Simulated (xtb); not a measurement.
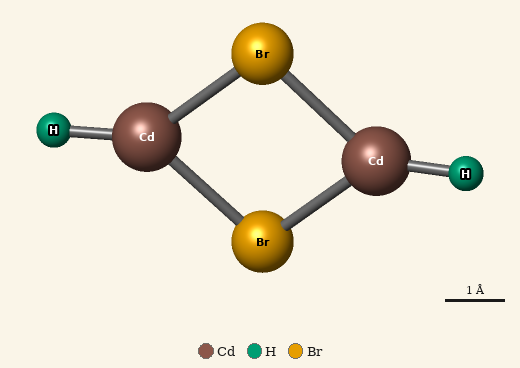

*The input geometry (ball-and-stick view, seen at a tilt). Sticks mark near contacts.*

# Run report: Cd2H2Br2, geometry relaxation (part 1 of 2)

- system: Cd2H2Br2
- method: GFN2-xTB (xtb 6.7.1)

The geometry comes from this level: GFN2-xTB.

Log:
```
* xtb version 6.7.1
   ID    Z sym.   atoms
    1   48 cd     1, 4
    2    1 h      2, 5
    3   35 br     3, 6

           -------------------------------------------------
          |                Calculation Setup                |
           -------------------------------------------------

          program call               : xtb mol.coord -u 0 -o vtight
          coordinate file            : mol.coord
          omp threads                :                     1

           -------------------------------------------------
          |                 G F N 2 - x T B                 |
           -------------------------------------------------

      * Hamiltonian:
        H0-scaling (s, p, d)           1.850000    2.230000    2.230000
        zeta-weighting                 0.500000
      * Dispersion:
        s8                             2.700000
        a1                             0.520000
        a2                             5.000000
        s9                             5.000000
      * Repulsion:
        kExp                           1.500000    1.000000
        rExp                           1.000000
      * Coulomb:
        alpha                          2.000000
        third order                    shell-resolved
        anisotropic                    true
        a3                             3.000000
        a5                             4.000000
        cn-shift                       1.200000
        cn-exp                         4.000000
        max-rad                        5.000000

          ...................................................
          :                      SETUP                      :
          :.................................................:
          :  # basis functions                  30          :
          :  # atomic orbitals                  28          :
          :  # shells                           12          :
          :  # electrons                        20          :
          :  max. iterations                   250          :
          :  Hamiltonian                  GFN2-xTB          :
          :  restarted?                      false          :
          :  GBSA solvation                  false          :
          :  PC potential                    false          :
          :  electronic temp.          300.0000000     K    :
          :  accuracy                    1.0000000          :
          :  -> integral cutoff          0.2500000E+02      :
          :  -> integral neglect         0.1000000E-07      :
          :  -> SCF convergence          0.1000000E-05 Eh   :
          :  -> wf. convergence          0.1000000E-03 e    :
          :  Broyden damping             0.4000000          :
          :  net charge                          0          :
          :  unpaired electrons                  0          :
          ...................................................

 iter      E             dE          RMSdq      gap      omega  full diag
   1    -10.4482164 -0.104482E+02  0.171E+01    6.32       0.0  T
   2    -10.5218779 -0.736615E-01  0.888E+00    6.05       1.0  T
   3    -10.5239623 -0.208437E-02  0.220E+00    6.29       1.0  T
   4    -10.5243935 -0.431230E-03  0.655E-01    6.17       1.0  T
   5    -10.5244818 -0.882302E-04  0.275E-01    6.14       1.0  T
   6    -10.5243603  0.121484E-03  0.285E-01    6.11       1.0  T
   7    -10.5245294 -0.169149E-03  0.410E-02    6.14       1.0  T
   8    -10.5245295 -0.509524E-07  0.114E-02    6.14       3.6  T
   9    -10.5245297 -0.170316E-06  0.734E-03    6.13       5.6  T
  10    -10.5245297 -0.774804E-07  0.189E-03    6.13      21.6  T
  11    -10.5245297 -0.236544E-08  0.638E-04    6.13      64.0  T
  12    -10.5245297 -0.154218E-09  0.491E-04    6.13      83.2  T

   *** convergence criteria satisfied after 12 iterations ***

         #    Occupation            Energy/Eh            Energy/eV
      -------------------------------------------------------------
         1        2.0000           -0.8418363             -22.9075
       ...           ...                  ...                  ...
         4        2.0000           -0.5086386             -13.8408
         5        2.0000           -0.4438975             -12.0791
         6        2.0000           -0.4330259             -11.7832
         7        2.0000           -0.4323433             -11.7647
         8        2.0000           -0.4313176             -11.7368
         9        2.0000           -0.4175366             -11.3618
        10        2.0000           -0.4156613             -11.3107 (HOMO)
        11                         -0.1902381              -5.1766 (LUMO)
        12                         -0.1386343              -3.7724
        13                         -0.0881019              -2.3974
        14                         -0.0545259              -1.4837
        15                          0.0325123               0.8847
       ...                                ...                  ...
        28                          1.1988882              32.6234
      -------------------------------------------------------------
                  HL-Gap            0.2254232 Eh            6.1341 eV
             Fermi-level           -0.3029497 Eh           -8.2437 eV

 SCC (total)                   0 d,  0 h,  0 min,  0.010 sec
 SCC setup                      ...        0 min,  0.000 sec (  1.252%)
 Dispersion                     ...        0 min,  0.000 sec (  0.376%)
 classical contributions        ...        0 min,  0.000 sec (  0.223%)
 integral evaluation            ...        0 min,  0.002 sec ( 15.249%)
 iterations                     ...        0 min,  0.005 sec ( 50.763%)
 molecular gradient             ...        0 min,  0.003 sec ( 30.130%)
 printout                       ...        0 min,  0.000 sec (  1.834%)

         :::::::::::::::::::::::::::::::::::::::::::::::::::::
         ::                     SUMMARY                     ::
         :::::::::::::::::::::::::::::::::::::::::::::::::::::
         :: total energy             -10.512881006230 Eh    ::
         :: gradient norm              0.000846420284 Eh/a0 ::
         :: HOMO-LUMO gap              6.134077590466 eV    ::
         ::.................................................::
         :: SCC energy               -10.524529193625 Eh    ::
         :: -> isotropic ES            0.098776647405 Eh    ::
         :: -> anisotropic ES          0.006185710634 Eh    ::
         :: -> anisotropic XC         -0.000383291796 Eh    ::
         :: -> dispersion             -0.006006134601 Eh    ::
         :: repulsion energy           0.011648187395 Eh    ::
         :: add. restraining           0.000000000000 Eh    ::
         :: total charge              -0.000000000000 e     ::
         :::::::::::::::::::::::::::::::::::::::::::::::::::::

      -----------------------------------------------------------
     |                   =====================                   |
     |                        A N C O P T                        |
     |                   =====================                   |
     |               Approximate Normal Coordinate               |
     |                Rational Function Optimizer                |
      -----------------------------------------------------------
      -----------------------------------------------------------
     |                   =====================                   |
     |                        A N C O P T                        |
     |                   =====================                   |
     |               Approximate Normal Coordinate               |
     |                Rational Function Optimizer                |
      -----------------------------------------------------------

          ...................................................
          :                      SETUP                      :
          :.................................................:
          :   optimization level         verytight          :
          :   max. optcycles                   200          :
          :   ANC micro-cycles                  20          :
          :   degrees of freedom                12          :
          :.................................................:
          :   RF solver                   davidson          :
          :   write xtbopt.log                true          :
          :   linear?                        false          :
          :   energy convergence         0.1000000E-06 Eh   :
          :   grad. convergence          0.2000000E-03 Eh/α :
          :   maxmium RF displ.          1.0000000          :
          :   Hlow (freq-cutoff)         0.1000000E-01      :
          :   Hmax (freq-cutoff)         5.0000000          :
          :   S6 in model hess.         20.0000000          :
          ...................................................

generating ANC from exact Hessian ...
Using Lindh-Hessian (1995)
 Shifting diagonal of input Hessian by    9.6573135411266303E-003
 Lowest  eigenvalues of input Hessian
    0.000000    0.000000    0.000000    0.000000    0.000000    0.000000
    0.010000    0.010374    0.010387    0.010862    0.011039    0.012064
    0.027114    0.030872    0.032997    0.034102    0.282642    0.284463
 Highest eigenvalues
    0.027114    0.030872    0.032997    0.034102    0.282642    0.284463

........................................................................
.............................. CYCLE    1 ..............................
........................................................................

 iter      E             dE          RMSdq      gap      omega  full diag
   1    -10.5245297 -0.105245E+02  0.147E-04    6.13       0.0  T
   2    -10.5245297 -0.688516E-11  0.764E-05    6.13     534.6  T
   3    -10.5245297 -0.130385E-11  0.537E-05    6.13     759.9  T
     SCC iter.                  ...        0 min,  0.002 sec
     gradient                   ...        0 min,  0.003 sec
 * total energy  :   -10.5128810 Eh     change       -0.3143512E-09 Eh
   gradient norm :     0.0007690 Eh/α   predicted     0.0000000E+00 (-100.00%)
   displ. norm   :     0.0354220 α      lambda       -0.1714209E-04
   maximum displ.:     0.0263021 α      in ANC's #8, #9, #5, ...

........................................................................
.............................. CYCLE    2 ..............................
........................................................................

 iter      E             dE          RMSdq      gap      omega  full diag
   1    -10.5245277 -0.105245E+02  0.168E-01    6.14       0.0  T
   2    -10.5245375 -0.981058E-05  0.762E-02    6.14       1.0  T
   3    -10.5245385 -0.959208E-06  0.561E-02    6.14       1.0  T
   4    -10.5245391 -0.597381E-06  0.319E-02    6.14       1.3  T
   5    -10.5245392 -0.117326E-06  0.894E-03    6.14       4.6  T
   6    -10.5245393 -0.524922E-07  0.458E-03    6.14       8.9  T
   7    -10.5245393 -0.138461E-07  0.243E-03    6.14      16.8  T
   8    -10.5245393 -0.339451E-08  0.482E-04    6.14      84.7  T
   9    -10.5245393 -0.117600E-09  0.252E-04    6.14     161.7  T
     SCC iter.                  ...        0 min,  0.003 sec
     gradient                   ...        0 min,  0.003 sec
 * total energy  :   -10.5128716 Eh     change        0.9412301E-05 Eh
   gradient norm :     0.0014157 Eh/α   predicted    -0.8574799E-05 (-191.10%)
   displ. norm   :     0.0225258 α      lambda       -0.1908185E-04
   maximum displ.:     0.0160210 α      in ANC's #8, #9, #5, ...

........................................................................
.............................. CYCLE    3 ..............................
........................................................................

 iter      E             dE          RMSdq      gap      omega  full diag
   1    -10.5245193 -0.105245E+02  0.103E-01    6.13       0.0  T
   2    -10.5245232 -0.392869E-05  0.466E-02    6.13       1.0  T
   3    -10.5245236 -0.389968E-06  0.351E-02    6.13       1.2  T
   4    -10.5245238 -0.226654E-06  0.205E-02    6.13       2.0  T
   5    -10.5245238 -0.460908E-07  0.549E-03    6.13       7.4  T
   6    -10.5245239 -0.166663E-07  0.333E-03    6.13      12.3  T
   7    -10.5245239 -0.867796E-08  0.141E-03    6.13      29.0  T
   8    -10.5245239 -0.105493E-08  0.331E-04    6.13     123.3  T
   9    -10.5245239 -0.480238E-10  0.161E-04    6.13     254.2  T
     SCC iter.                  ...        0 min,  0.003 sec
     gradient                   ...        0 min,  0.002 sec
 * total energy  :   -10.5128856 Eh     change       -0.1398240E-04 Eh
   gradient norm :     0.0001677 Eh/α   predicted    -0.9543986E-05 ( -31.74%)
   displ. norm   :     0.0116055 α      lambda       -0.1110542E-05
   maximum displ.:     0.0085444 α      in ANC's #5, #7, #8, ...

........................................................................
.............................. CYCLE    4 ..............................
........................................................................

 iter      E             dE          RMSdq      gap      omega  full diag
   1    -10.5245619 -0.105246E+02  0.394E-02    6.14       0.0  T
   2    -10.5245624 -0.460076E-06  0.210E-02    6.14       1.9  T
   3    -10.5245624 -0.154181E-07  0.128E-02    6.15       3.2  T
   4    -10.5245624 -0.422971E-07  0.311E-03    6.15      13.1  T
   5    -10.5245624 -0.240325E-08  0.142E-03    6.15      28.8  T
   6    -10.5245624 -0.699954E-09  0.902E-04    6.15      45.3  T
   7    -10.5245624 -0.594850E-09  0.433E-04    6.15      94.3  T
     SCC iter.                  ...        0 min,  0.003 sec
     gradient                   ...        0 min,  0.003 sec
 * total energy  :   -10.5128839 Eh     change        0.1714852E-05 Eh
   gradient norm :     0.0005000 Eh/α   predicted    -0.5572900E-06 (-132.50%)
   displ. norm   :     0.0088585 α      lambda       -0.2580273E-05
   maximum displ.:     0.0066590 α      in ANC's #5, #7, #8, ...

........................................................................
.............................. CYCLE    5 ..............................
........................................................................

 iter      E             dE          RMSdq      gap      omega  full diag
   1    -10.5245338 -0.105245E+02  0.307E-02    6.14       0.0  T
   2    -10.5245341 -0.258530E-06  0.161E-02    6.14       2.5  T
   3    -10.5245341 -0.810587E-08  0.982E-03    6.14       4.2  T
   4    -10.5245341 -0.253113E-07  0.249E-03    6.14      16.4  T
   5    -10.5245341 -0.144933E-08  0.108E-03    6.14      37.7  T
   6    -10.5245341 -0.391713E-09  0.735E-04    6.14      55.5  T
   7    -10.5245341 -0.387503E-09  0.352E-04    6.14     115.9  T
     SCC iter.                  ...        0 min,  0.003 sec
     gradient                   ...        0 min,  0.003 sec
 * total energy  :   -10.5128858 Eh     change       -0.1926680E-05 Eh
   gradient norm :     0.0000054 Eh/α   predicted    -0.1289664E-05 ( -33.06%)
   displ. norm   :     0.0002774 α      lambda        0.1666214E-08
   maximum displ.:     0.0001753 α      in ANC's #5, #8, #9, ...
```

Run time: the xtb run behind this (6 atoms in its input) needed 0.14 s on one thread of Intel Xeon at 2.5 GHz (Skylake/Cascade Lake). The command was `xtb mol.coord -u 0 -o vtight > xtb.out`. The host was shared with other jobs, which can slow a run.
